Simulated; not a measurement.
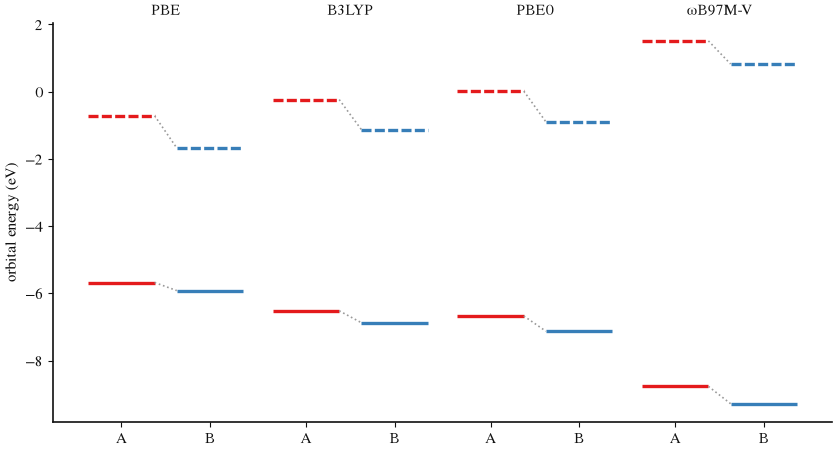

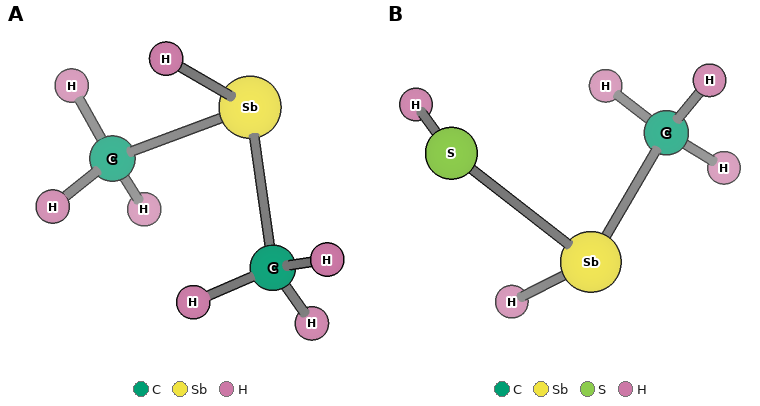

One change: A, C₂H₇Sb (SMILES [CH3][SbH][CH3]), becomes B, CH₅SSb (SMILES [CH3][SbH][SH]). CH₃ on Sb is replaced by SH. HOMO (solid) and LUMO (dashed) computed in def2-TZVPP at PBE0-D4/def2-TZVP geometries, both minima by their frequencies, gas phase. Empty levels above zero depend strongly on the basis.

> What does the change do to HOMO and LUMO?

PBE: the HOMO falls by 0.24 eV, the LUMO falls by 0.96 eV, and the separation goes from 4.96 to 4.24 eV. B3LYP: the HOMO falls by 0.35 eV, the LUMO falls by 0.89 eV, and the separation goes from 6.28 to 5.74 eV. PBE0: the HOMO falls by 0.45 eV, the LUMO falls by 0.92 eV, and the separation goes from 6.69 to 6.23 eV. ωB97M-V: the HOMO falls by 0.52 eV, the LUMO falls by 0.69 eV, and the separation goes from 10.28 to 10.10 eV.

> Do the functionals agree on the effect?

They agree on the direction for both levels; the HOMO shift lies between −0.52 and −0.24 eV and the LUMO shift between −0.96 and −0.69 eV, while the separations themselves differ by up to 5.9 eV between functionals.

Caveats: core potentials past krypton; spin-orbit coupling is left out, and with Sb it can shift these values.
